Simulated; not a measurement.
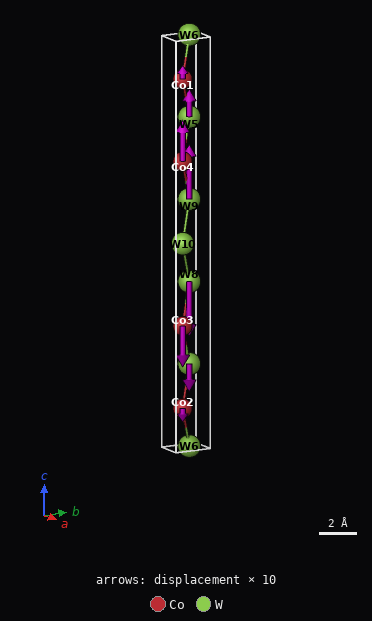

This is a relaxation of crystalline Co$_{2}$W$_{3}$ (a generated structure, set up in P-6m2) (coarse preliminary run). The starting structure is drawn; purple arrows show the displacements (the part carried along by the change of the cell is left out), magnified 10 times.

Style: ball-and-stick. Shown: the cell of the calculation, slightly off an axis.

Method: DFT PBE, scalar-relativistic, plane waves, PAW.

Input
```yaml
crystal:
  lattice:
    - [2.73189494, 0.0, 0.0]
    - [-1.36594747, 2.36589042, 0.0]
    - [0.0, 0.0, 22.56103749]
  atoms:
    - { symbol: Co, position: [0.66666667, 0.33333333, 0.9], spin: 3.0 }
    - { symbol: Co, position: [0.66666667, 0.33333333, 0.1], spin: 3.0 }
    - { symbol: Co, position: [0.66666667, 0.33333333, 0.3], spin: 3.0 }
    - { symbol: Co, position: [0.66666667, 0.33333333, 0.7], spin: 3.0 }
    - { symbol: W, position: [0.33333333, 0.66666667, 0.8] }
    - { symbol: W, position: [0.33333333, 0.66666667, 0.0] }
    - { symbol: W, position: [0.33333333, 0.66666667, 0.2] }
    - { symbol: W, position: [0.33333333, 0.66666667, 0.4] }
    - { symbol: W, position: [0.33333333, 0.66666667, 0.6] }
    - { symbol: W, position: [0.66666667, 0.33333333, 0.5] }
basis:
  ecutwfc: 420
kpoints:
  mp_grid: { grid: [6, 6, 1] }
hamiltonian:
  xc: pbe
scf:
  occupations: { method: gaussian, width: 0.1 }
  lower_state_search: "off"
output:
  forces: true
  stress: true
  eigenvalues: true
  populations: true
magnetization:
  spin_polarized: true
relax:
  adjacent_minimum: "off"
  f_tol: 0.04
  max_steps: 70
  cell: { stress_tol: 0.4 }
```

Run as
```bash
dft run input.yaml --threads 4 --pin off --max-ram 8192MiB --backend cpu --events-out ev --progress --plain --runs-dir out
```

### Describe the change and its energy.

The energy falls by 121 meV per atom in 4 accepted moves (5 points after the start). The largest force component goes from 3.4 to 0.012 eV/Å. Pressure: −2.30 GPa at the start and 0.03 GPa at the end. At 1 point the geometry stayed and the basis and grid were re-selected for the new cell (energy shift of 0.2 meV per atom at most each time). The largest moves relative to the cell, 0.30 Å, are those of W8 and W9. W8 goes along −c. By element the largest moves are W 0.30 Å, Co 0.23 Å. The drawn cell changes as follows: a = b 2.732 → 2.739 Å (+0.2 %), c 22.561 → 21.779 Å (−3.5 %); the volume changes by −3.0 %. Among the contacts that change: W8–W10 2.753 → 2.943 Å, Co1–W5 2.753 → 2.628 Å, W10–W10 2.732 → 2.739 Å, Co1–Co1 2.732 → 2.739 Å. The space group stays P-6m2 (No. 187). The program noted that the starting moments weren't kept.

Limits of the set-up: the k-point mesh may be coarse for a cell with partly filled bands.

Timing: the PBE cell relaxation behind this (10 atoms in its input) took 1.7 min on 4 threads of Intel Xeon at 2.5 GHz (Skylake/Cascade Lake), with a peak memory of 0.74 GiB. The host was shared, so the time is rough. The program was a development build.
